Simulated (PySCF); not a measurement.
**Atomic calculation for V³⁺**

System: V³⁺, configuration 1s2 2s2 2p6 3s2 3p6 3d2, multiplicity 3.
Method: unrestricted HF, ANO-RCC-VTZP, spin-free X2C-1e, Gaussian nucleus (PySCF).

## Input file
```python
from pyscf import gto, scf, dft, mp, cc
import basis_set_exchange as bse
mol = gto.M(atom="V 0 0 0", charge=3, spin=2, symmetry="D2h",
            basis=gto.basis.parse(bse.get_basis("ANO-RCC-VTZP", elements=["V"], fmt="nwchem")),
            nucmod="G")
mf = scf.UHF(mol).sfx2c1e()
mf.irrep_nelec = {'Ag': (4, 3), 'B1g': (1, 0), 'B1u': (2, 2), 'B2u': (2, 2), 'B3u': (2, 2)}
mf.kernel()
```

The script is an equivalent of what the driver set up; the driver started from orbitals of its own, so the log can be shorter than this script's would be, and it computed the properties (radii, ⟨L²⟩, response) afterwards. It held the occupations shell by shell, which the script's counts by irreducible representation don't always enforce.

## Log (extracts)
```
damping factor = 0
level_shift factor = 0
DIIS = <class 'pyscf.scf.diis.CDIIS'>
diis_start_cycle = 1
diis_space = 10
diis_damp = 0
SCF conv_tol = 1e-09
SCF conv_tol_grad = None
number electrons alpha = 11  beta = 9
cycle= 1 E= -946.392745972406  delta_E= -0.00873  |g|= 0.0371  |ddm|= 0.0502
cycle= 2 E= -946.393003986438  delta_E= -0.000258  |g|= 0.00668  |ddm|= 0.00899
cycle= 3 E= -946.393013183004  delta_E= -9.2e-06  |g|= 0.000313  |ddm|= 0.00212
cycle= 4 E= -946.393013231004  delta_E= -4.8e-08  |g|= 0.000113  |ddm|= 0.000209
cycle= 5 E= -946.393013235482  delta_E= -4.48e-09  |g|= 1.62e-05  |ddm|= 6.18e-05
cycle= 6 E= -946.393013235595  delta_E= -1.13e-10  |g|= 1.62e-06  |ddm|= 1.06e-05
converged SCF energy = -946.393013235595  <S^2> = 2.0027052  2S+1 = 3.0018029
```

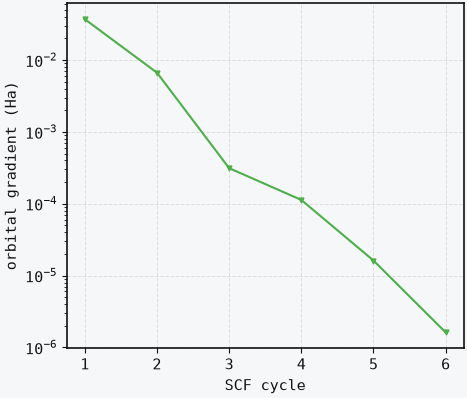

**Figure 1.** Convergence: orbital gradient against the SCF cycle. The residual falls at every step. It goes from 0.037 to 1.6×10⁻⁶ in 6 steps.

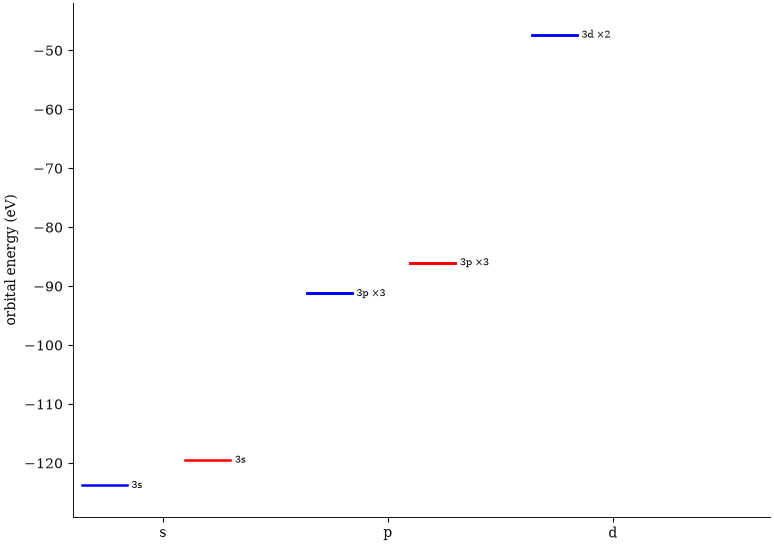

**Figure 2.** Orbital energies of the mean field, from the top down to −123.8 eV, by angular momentum, α spin at the left of each column and β at the right; ×n counts the orbitals under one label. The highest filled orbital is 3d α at −47.4 eV, the lowest empty one d α at −26.5 eV.

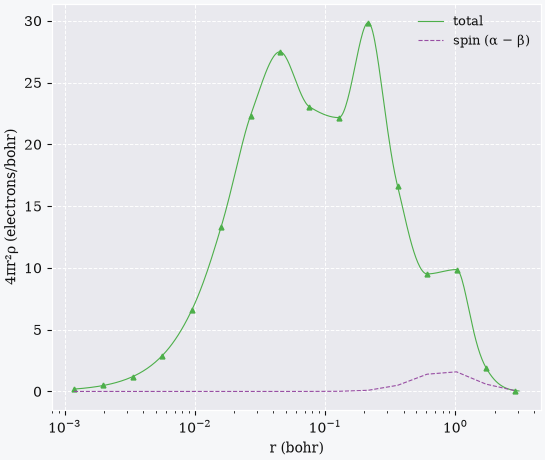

**Figure 3.** Spherically averaged radial density 4πr²ρ of the mean field and its spin part; markers are the stored points, which are sparse, and the line is a monotone interpolation between them. The largest stored value is 29.9 electrons/bohr at r = 0.21 bohr. Root-mean-square radii of the shells: 1s 0.0768, 2p 0.303, 2s 0.332, 3s 1.01, 3p 1.08, 3d 1.30 bohr.

## Results in brief

- outcome: converged
- total energy: −946.393013 hartree
- ⟨S²⟩: 2.003
- ⟨L²⟩: 12.04
- static polarisability: 2.10 bohr³
- C₆ of the like pair: 5.30 hartree bohr⁶
- SCF iterations: 6
- hardware: 1 CPU thread, shared host
- CPU time: 6.3 s (integrals apart)
